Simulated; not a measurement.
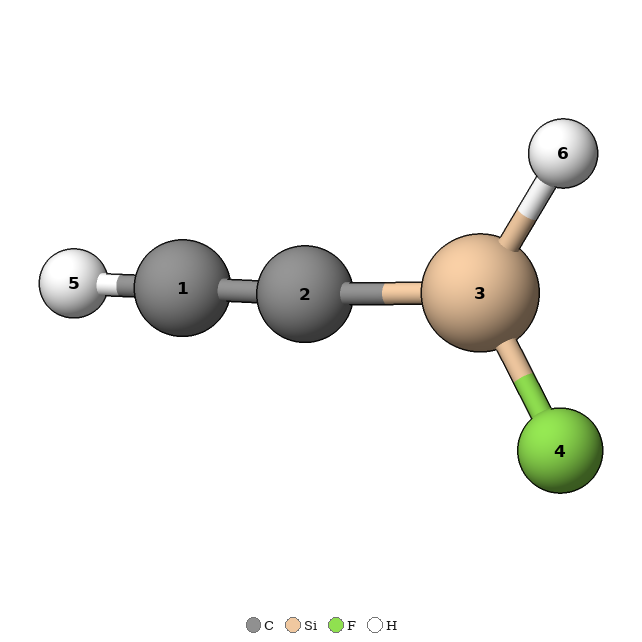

The atoms are numbered. The species has charge +1 and is a spin singlet. The geometry was computed by an optimisation with PBE0-D4/def2-TZVP. No frequency run is at hand to confirm it as a minimum.

Q: What is the geometry at Si3?

A: Si3 has 3 neighbours (C2 at 1.73, F4 at 1.54, H6 at 1.46 Å); the arrangement is trigonal planar.

Q: How are the neighbours of atom 1 arranged?

A: C1 has 2 neighbours (C2 at 1.21, H5 at 1.07 Å); the arrangement is linear.

Q: Describe the coordination of atom 2.

A: C2 has 2 neighbours (C1 at 1.21, Si3 at 1.73 Å); the arrangement is linear.

Timing: the PBE0-D4/def2-TZVP run behind this (6 atoms in its input) took 14 s of wall time on 2 threads of Arm Neoverse V2. The host was shared, and the program was a development build.
